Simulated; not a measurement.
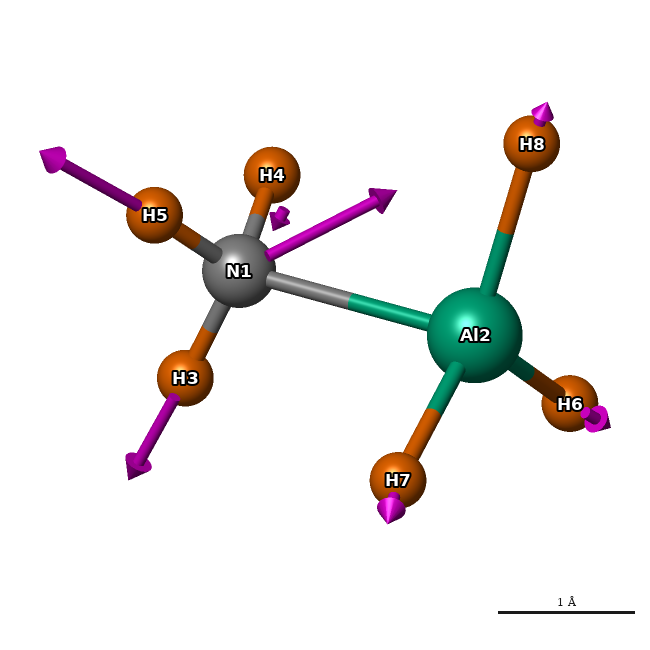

Arrows show the forces on the atoms, 0.4 Å of arrow for 1 eV/Å; forces under a tenth of the largest aren't drawn. Level of theory: ωB97X-V/def2-TZVPP.

Which bond do the forces act along most?

Answer. N1–H5, now 0.963 Å: the forces push its atoms apart, so a first step downhill lengthens it.

List the force components in the frame of the picture (x right, y up, z towards the viewer), in eV/Å.

| atom | Fx | Fy | Fz |
| --- | --- | --- | --- |
| N1 | 2.40 | 1.23 | −0.85 |
| Al2 | 0.00 | 0.11 | 0.00 |
| H3 | −0.86 | −1.54 | −1.09 |
| H4 | −0.22 | −0.41 | −0.15 |
| H5 | −1.82 | 1.02 | 1.78 |
| H6 | 0.48 | −0.28 | −0.57 |
| H7 | −0.12 | −0.52 | 0.62 |
| H8 | 0.15 | 0.40 | 0.26 |

Run time: the wB97X-V/def2-TZVPP run behind this (8 atoms in its input) took 3.1 s of wall time on 4 threads (processor not recorded). The program was a development build.
